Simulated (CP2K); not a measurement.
**GeN2H4 (SMILES [NH2][Ge][NH2]): AM1**

Aim: the vertical ionisation energy of GeN2H4 at AM1, from 2 runs. 

Program for the calculation: CP2K 2026.2.

6 further runs of the same task are left out: 6 that didn't finish.

**1. The system as given**

The species is GeN2H4 (7 atoms), meant as a singlet with charge 0. SMILES: `[NH2][Ge][NH2]`. Geometry: relaxed at PBE0-D4/def2-TZVP. This is one conformer, not always the lowest.

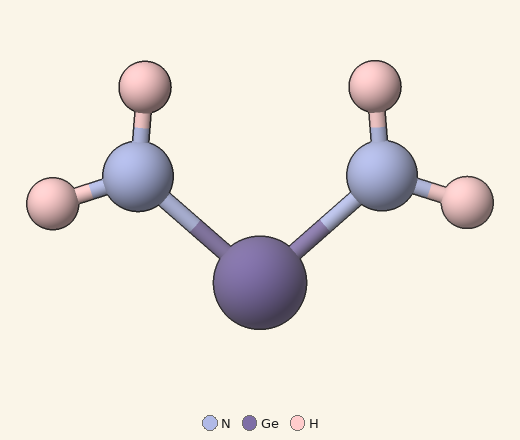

Viewed from a chosen angle; nitrogen light blue, germanium purple, hydrogen pink.

**2. The energy at AM1**

The input, molecule.xyz:

```xyz
7

N     -1.179700     0.092100    -0.683900
Ge    -0.069700    -1.237600    -0.102500
N      1.194700    -0.165000     0.665000
H     -2.029900    -0.124000    -1.176400
H     -1.047800     1.084700    -0.566600
H      1.191600     0.842500     0.702200
H      2.002000    -0.560700     1.116500
```

The input, run.inp:

```
&FORCE_EVAL
 METHOD QUICKSTEP
 &DFT
  CHARGE 0
  MULTIPLICITY 1
  &QS
   METHOD AM1
   EPS_DEFAULT 1.0E-10
   &SE
    &COULOMB
     CUTOFF [angstrom] 50
     RC_RANGE [angstrom] 0
    &END COULOMB
    &EXCHANGE
     CUTOFF [angstrom] 50
     RC_RANGE [angstrom] 0
    &END EXCHANGE
   &END SE
  &END QS
  &POISSON
   PERIODIC NONE
   POISSON_SOLVER ANALYTIC
  &END POISSON
  &SCF
   SCF_GUESS ATOMIC
   EPS_SCF 1.0E-07
   MAX_SCF 30
   &OT ON
    MINIMIZER CG
    PRECONDITIONER FULL_ALL
   &END OT
   &OUTER_SCF
    EPS_SCF 1.0E-07
    MAX_SCF 5
   &END OUTER_SCF
  &END SCF
  &PRINT
   &MOMENTS
    PERIODIC F
    REFERENCE COM
    MAX_MOMENT 1
   &END MOMENTS
   &MO_CUBES
    NLUMO 5
    NHOMO -1
    WRITE_CUBE F
   &END MO_CUBES
   &HIRSHFELD OFF
   &END HIRSHFELD
  &END PRINT
 &END DFT
 &SUBSYS
  &CELL
   ABC [angstrom] 16 14.3 14.3
   PERIODIC NONE
  &END CELL
  &TOPOLOGY
   COORD_FILE_NAME molecule.xyz
   COORD_FILE_FORMAT XYZ
   &CENTER_COORDINATES
   &END CENTER_COORDINATES
  &END TOPOLOGY
 &END SUBSYS
&END FORCE_EVAL
&GLOBAL
 PROJECT_NAME run
 RUN_TYPE ENERGY
 PRINT_LEVEL MEDIUM
&END GLOBAL
```

The run is started by

```sh
$ OMP_NUM_THREADS=1 cp2k.psmp -i run.inp > run.out 2>&1
```

What it wrote:

```text
CP2K| version string:                                       CP2K version 2026.2
[...]
 GLOBAL| Method name                                                        CP2K
[...]
 GLOBAL| Run type                                                         ENERGY
[...]
                             - Atoms:                                          7
[...]
                             - Spherical basis functions:                     16
[...]
 Number of electrons:                                                         18
[...]
     1 OT CG       0.15E+00    0.0     0.42300757       -16.9282313394 -1.69E+01
[...]
    10 OT CG       0.37E+00    0.0     0.00000003       -20.2726613033 -5.93E-13
  *** SCF run converged in    10 steps ***
  Core-core repulsion energy [eV]:                            803.63355097476676
  Core Hamiltonian energy [eV]:                              -910.44731032240622
  Two-electron integral energy [eV]:                         -889.66681834254757
  Electronic energy [eV]:                                   -1355.28071949367995
  Total energy [eV]:                                         -551.64716851891330
  Atomic reference energy [eV]:                               551.82847432384608
  Heat of formation [kcal/mol]:                                 4.18101151811405
[...]
 SE_DIPOLE| Moment [Debye]         -0.11583619      -1.85223831      -0.14917954
 SE_DIPOLE| Derivative [a.u.]       0.00000000       0.00000000       0.00000000
 *** WARNING in qs_scf_post_se.F:140 :: Printing of MO cube files not ***
 *** implemented for Semi-Empirical method.                           ***
 ENERGY| Total FORCE_EVAL ( QS ) energy [hartree]            -20.272661303331684
[...]
```

Run time: 4.2 s. Hardware: 1 thread of AMD EPYC (Zen 3), shared host; peak memory 0.25 GiB.

**3. The doublet cation, same level**

molecule.xyz is that of step 2.

The input, qs.inp:

```
&FORCE_EVAL
  METHOD QS
  &DFT
    CHARGE 1
    MULTIPLICITY 2
    LSD T
    &QS
      METHOD AM1
      EPS_DEFAULT 1.0E-10
      &SE
        &COULOMB
          CUTOFF [angstrom] 50
          RC_RANGE [angstrom] 0
        &END COULOMB
        &EXCHANGE
          CUTOFF [angstrom] 50
          RC_RANGE [angstrom] 0
        &END EXCHANGE
      &END SE
    &END QS
    # cluster boundary conditions
    &POISSON
      PERIODIC NONE
      POISSON_SOLVER ANALYTIC
    &END POISSON
    # SCF settings
    &SCF
      SCF_GUESS ATOMIC
      EPS_SCF 1.0E-07
      MAX_SCF 30
      &OT
        MINIMIZER CG
        PRECONDITIONER FULL_ALL
      &END OT
      &OUTER_SCF
        EPS_SCF 1.0E-07
        MAX_SCF 5
      &END OUTER_SCF
    &END SCF
    &PRINT
      &MOMENTS
        PERIODIC F
        REFERENCE COM
        MAX_MOMENT 1
      &END MOMENTS
      &MO_CUBES
        NLUMO 5
        NHOMO -1
        WRITE_CUBE F
      &END MO_CUBES
      &HIRSHFELD OFF
      &END HIRSHFELD
    &END PRINT
  &END DFT
  &SUBSYS
    &CELL
      ABC 16 14.3 14.3
      PERIODIC NONE
    &END CELL
    &TOPOLOGY
      COORD_FILE_NAME molecule.xyz
      COORD_FILE_FORMAT XYZ
      &CENTER_COORDINATES
      &END CENTER_COORDINATES
    &END TOPOLOGY
  &END SUBSYS
&END FORCE_EVAL

&GLOBAL
  PROJECT qs
  RUN_TYPE ENERGY
  PRINT_LEVEL MEDIUM
&END GLOBAL
```

The run is started by

```sh
$ OMP_NUM_THREADS=1 cp2k.psmp qs.inp > qs.out
```

What it wrote:

```text
CP2K| version string:                                       CP2K version 2026.2
[...]
 GLOBAL| Method name                                                        CP2K
[...]
 GLOBAL| Run type                                                         ENERGY
[...]
                             - Atoms:                                          7
[...]
                             - Spherical basis functions:                     16
[...]
 Number of electrons:                                                          9
[...]
     1 OT CG       0.15E+00    0.1     0.21887266       -16.5321205627 -1.65E+01
[...]
    14 OT CG       0.12E+01    0.0     0.00000007       -19.9969256016 -3.28E-12
  *** SCF run converged in    14 steps ***
  Core-core repulsion energy [eV]:                            803.63355097476676
  Core Hamiltonian energy [eV]:                              -880.88177854043147
  Two-electron integral energy [eV]:                         -933.79158186351469
  Electronic energy [eV]:                                   -1347.77756947218882
  Total energy [eV]:                                         -544.14401849742205
  Atomic reference energy [eV]:                               551.82847432384608
  Heat of formation [kcal/mol]:                               177.20777518750441
[...]
 SE_DIPOLE| Moment [Debye]          0.06559196       0.94446328       0.06437602
 SE_DIPOLE| Derivative [a.u.]       0.00000000       0.00000000       0.00000000
 *** WARNING in qs_scf_post_se.F:140 :: Printing of MO cube files not ***
 *** implemented for Semi-Empirical method.                           ***
 ENERGY| Total FORCE_EVAL ( QS ) energy [hartree]            -19.996925601647281
[...]
```

Run time: 4.8 s. Hardware: 1 thread of AMD EPYC (Zen 3), shared host; peak memory 0.25 GiB.

**4. Outcome**

At AM1:

| quantity | value |
| --- | --- |
| singlet GeN2H4: total energy | -20.27266 Eh |
| singlet GeN2H4: dipole moment | 1.86 D |
| singlet GeN2H4: heat of formation | 4.2 kcal/mol |
| doublet cation: total energy | -19.99693 Eh |
| doublet cation: heat of formation | 177.2 kcal/mol |
| vertical ionisation energy (to the doublet cation) | 7.503 eV |

Removing an electron at fixed nuclei costs 7.50 eV (724 kJ/mol).
